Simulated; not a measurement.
System: Si₃O, space group P6_322 (No. 182) (cell built by us, not taken from a database).

Input file:
```
crystal:
  lattice:
    - [6.0441688151, 0.0, 0.0]
    - [-3.0220844076, 5.2344037387, 0.0]
    - [0.0, 0.0, 3.4281754835]
  atoms:
    - { symbol: Si, position: [0.3467185502, 0.0, 0.0] }
    - { symbol: Si, position: [0.3467185502, 0.3467185502, 0.5] }
    - { symbol: Si, position: [0.0, 0.3467185502, 0.0] }
    - { symbol: Si, position: [0.6532814498, 0.0, 0.5] }
    - { symbol: Si, position: [0.6532814498, 0.6532814498, 0.0] }
    - { symbol: Si, position: [0.0, 0.6532814498, 0.5] }
    - { symbol: O, position: [0.3333333333, 0.6666666667, 0.25] }
    - { symbol: O, position: [0.6666666667, 0.3333333333, 0.75] }
basis:
  ecutwfc: 420
kpoints:
  mp_grid: { grid: [6, 6, 10] }
hamiltonian:
  xc: pbesol
scf:
  occupations: { method: fermi_dirac, width: 0.15 }
output:
  eigenvalues: true
phonons:
  method: dfpt
  eigenvectors: true
```

Launched with:
```bash
dft run input.yaml --threads 2 --pin off --max-ram 7168MiB --backend cpu --events-out ev --progress --plain --runs-dir out
```

Method: harmonic phonon frequencies at the zone centre with atoms at rest in the given cell, without the long-range term of polar modes, the three translations left out, imaginary frequencies are negative; plane waves with PAW datasets, Γ-centred k mesh. Level: PBEsol, no spin polarisation.

wave cutoff 420 eV; k mesh 6×6×10; occupations Fermi–Dirac; smearing width 0.15 eV; pressure 0 GPa; phonon method linear response.

What does the calculation give for the zone-centre optical phonon frequencies (the three acoustic modes are left out)?

Eight modes are imaginary, the softest at 393.7i cm⁻¹, so the structure is dynamically unstable. The highest mode lies at 363.2 cm⁻¹. The optical modes lie at 393.7i (×2), 293.2i, 166.1i (×2), 109.0i, 78.2i (×2), 89.3 (×2), 190.8 (×2), 204.6 (×2), 212.4 (×2), 228.1, 232.2, 260.7, 268.2, 363.2 cm⁻¹.

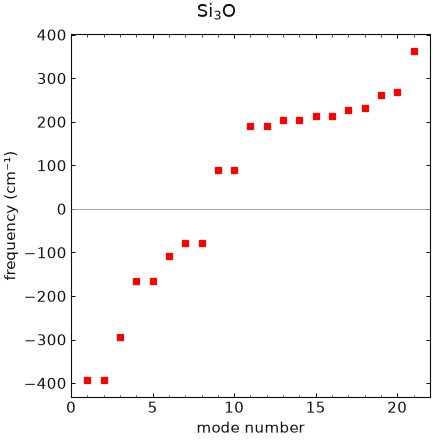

Imaginary frequencies are drawn as negative.

Keep in mind: metal sensitive to the k mesh; no spin polarisation, a magnetic state may lie lower.

The PBEsol phonon run behind this took 5.2 min (wall time) on 2 threads of Intel Xeon at 2.5 GHz (Skylake/Cascade Lake), with a peak memory of 2 GiB. The host was shared, and the program was a development build.
